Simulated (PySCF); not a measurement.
## Electronic structure of C6H9OSi (SMILES C#C[C@H]([SiH3])[C](C)C=O) (doublet) in real space

Input

```
{"job": {"kind": "epr", "basis": "pcH-1"}, "charge": 0, "multiplicity": 2}
C      0.866388     2.633000     0.764940
C      0.590392     1.465710     0.776195
C      0.260903     0.072036     0.773250
Si     1.812039    -0.950722     0.139139
C     -0.854842    -0.321012    -0.085116
C     -1.305746     0.564482    -1.186194
C     -1.443755    -1.584893     0.148442
O     -1.054495    -2.387193     1.000283
H      1.097692     3.656211     0.775411
H      0.107442    -0.298565     1.790139
H      1.493702    -2.364646     0.230146
H      2.927062    -0.547247     0.996843
H      2.046629    -0.507353    -1.238248
H     -0.467681     0.825240    -1.835532
H     -2.083395     0.088115    -1.779190
H     -1.692718     1.503515    -0.783747
H     -2.306614    -1.834648    -0.496671
```

Launched as:

```sh
OMP_NUM_THREADS=1 python probes_run.py task.json out
```

Geometry: GFN2-xTB.

All numbers below come from UKS B3LYP, pcH-1 on C H O Si, non-relativistic, mean-field spin-orbit, GIAO in PySCF.

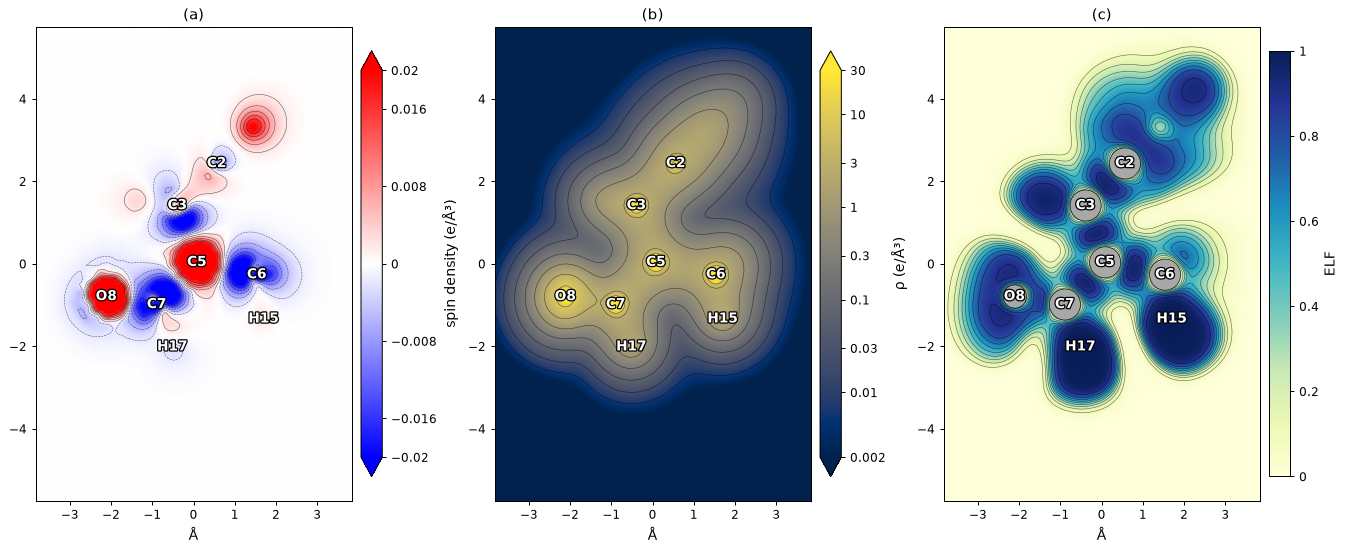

Figure 1. (a) spin density (α minus β); (b) electron density; (c) electron localisation function on the plane of atoms C5, C6 and H15. Grey discs cover the atomic cores in the ELF map.

> Interpret the plot.

- Atoms in the plane: C, O and H.
- C–O (1.23 Å): ρ is about 3.1 e/Å³ halfway; the ELF peaks at about 0.85 between the atoms: a short, strongly polar bond.
- The ELF also peaks beside O8, away from the bonds: non-bonding electrons, paired or unpaired.
- The unpaired spin (1 electron) lies mostly on C5 (about 0.4) and O8 (about 0.3), in electrons by Hirshfeld's partition.

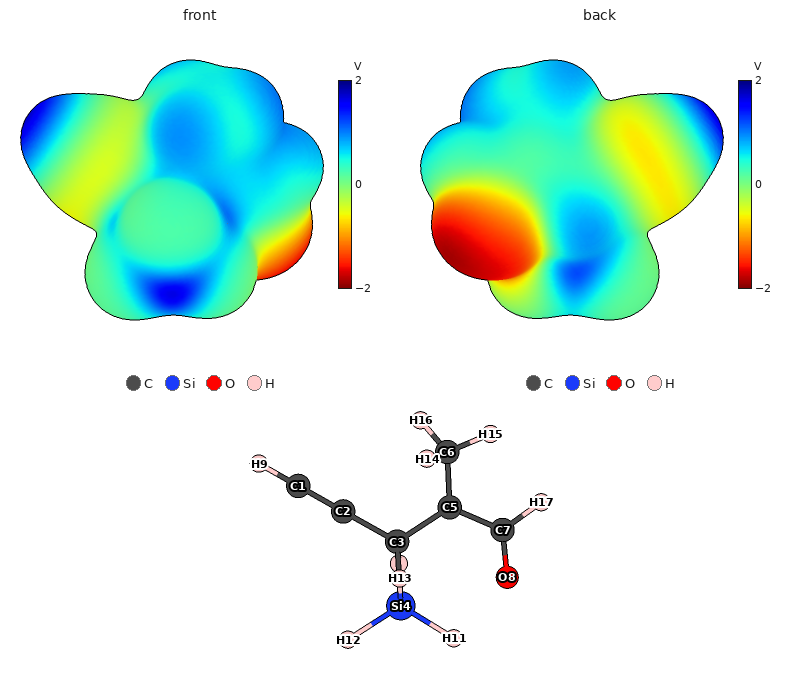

Figure 2. The electrostatic potential painted on the density surface at 0.002 e/bohr³, seen from the front and from behind; the colour scale runs from red (negative) to blue (positive). The bare structure is drawn below in the same view.

> Describe the electrostatic potential map.

The most negative region (about −1.8 V) lies over O8, the most positive (about +1.6 V) over Si4 and H9. O8 is a likely acceptor of a hydrogen bond.

Run time: the PySCF run behind this (17 atoms in its input) took 1.9 min of wall time on one thread of Arm Neoverse V1, with a peak memory of 1.1 GiB. The host was shared, so the time is rough.
